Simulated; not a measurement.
C$_{2}$H$_{3}$AlBNa

The calculation's input:

```
crystal:
  periodic: [false, false, false]
  atoms:
    - symbol: C
      position_ang: [1.086436, 1.390285, 0.445283]
    - symbol: C
      position_ang: [-0.367298, -0.825911, 0.025465]
    - symbol: Al
      position_ang: [0.048388, 0.059564, 1.822113]
    - symbol: B
      position_ang: [0.408170, 0.307257, -0.305443]
    - symbol: Na
      position_ang: [0.905686, -2.591654, 1.073212]
    - symbol: H
      position_ang: [-1.061809, -1.516322, -0.457233]
    - symbol: H
      position_ang: [2.180259, 1.460015, 0.499651]
    - symbol: H
      position_ang: [0.615078, 2.381687, 0.494223]
basis:
  gaussian: {orbitals: def2-TZVPD}
hamiltonian: {xc: {name: PBE0}}
output: {forces: true, orbitals: {seedname: orbitals}}
```

Command:

```sh
dft run input.yaml --threads 1 --pin off --max-ram 2610MiB --events-out events.jsonl --progress --plain --runs-dir runs
```

Geometry: PBE0-D3(BJ)/def2-SVP.

Theory: isolated molecule in a Gaussian basis; Kohn-Sham density functional theory, functional PBE0.

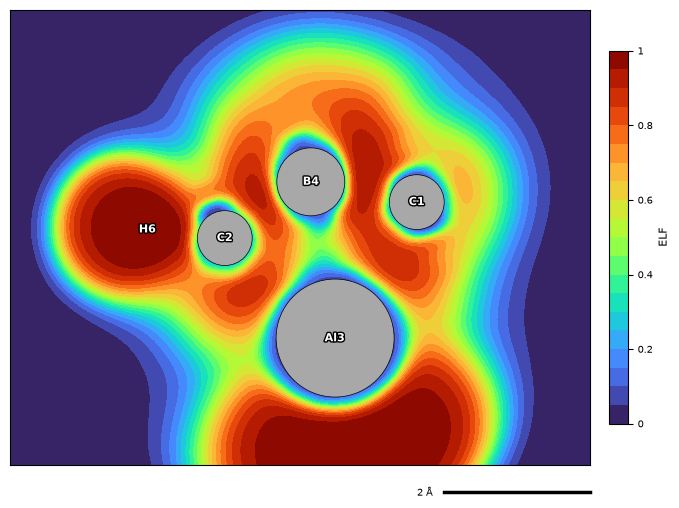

Figure 1. Electron localisation function on the plane of atoms C1, Al3 and B4. Grey discs cover the atomic cores.

What does the map show?

Answer. The section cuts through C, Al, B and H sites. C–B (1.41 Å): the ELF peaks at about 0.90 between the atoms: localised, covalent bonding. C–Al (2.05 Å): the ELF peaks at about 0.85 in the valence shell of C, 0.8 Å from its nucleus, and is about 0.70 at the midpoint. Al–B (2.17 Å): the ELF is about 0.35 at the midpoint. C–H (1.09 Å): the ELF climbs to about 1 towards the hydrogen, as it does in any bond to H; an ordinary covalent bond to hydrogen. C–B (1.48 Å): the ELF peaks at about 0.95 between the atoms; localised, covalent bonding.

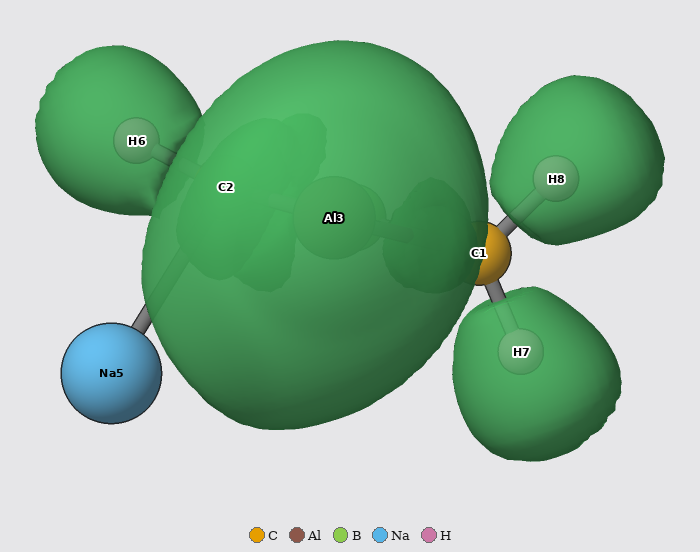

Figure 2. Isosurface of the electron localisation function at 0.8 (green), seen at a tilt. Only the valence region is drawn (cores and ρ < 0.01 e/Å³ removed).

Identify the bonds, lone pairs and shells in this picture.

Answer. The ELF exceeds this value in two regions between bonded B–C atoms (shared pairs), three regions around hydrogen nuclei and one lobe on Al, pointing away from the bonds (lone pairs).

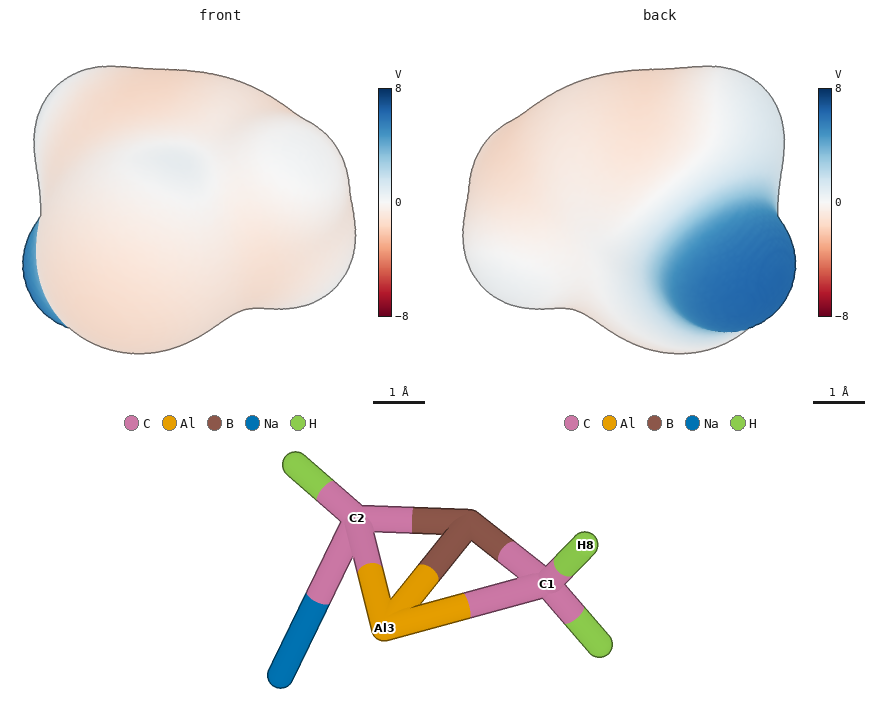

Figure 3. The molecular electrostatic potential painted on the density surface at 0.002 e/bohr³, seen from the front and from behind; the colour scale runs from red (negative) to blue (positive). The bare structure is drawn below in the same view.

Which sites attract a positive test charge, and which a negative one?

Answer. A positive charge is drawn to the negative regions and a negative charge to the positive ones. The most negative region (about −1.4 V) lies over the π face of C1 and C2, the most positive (about +6.3 V) over Na5.

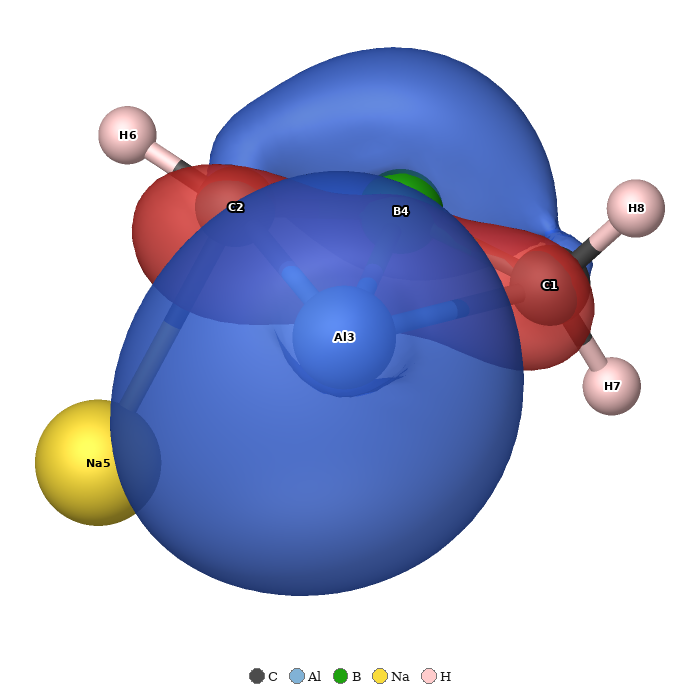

Figure 4. The HOMO at ±0.1 Å⁻³ᐟ² (red and blue are the two phases), seen across its widest extent.

What is the character of this orbital?

Answer. It lies mainly on Al3 (about 60 %), B4 (about 15 %), C2 (about 10 %) and Na5 (about 10 %). Its energy is −4.74 eV.

Run time: the run behind this (8 atoms in its input) took 15 s of wall time on one thread of Arm Neoverse V1. The host was shared with other jobs. The program was a development build.
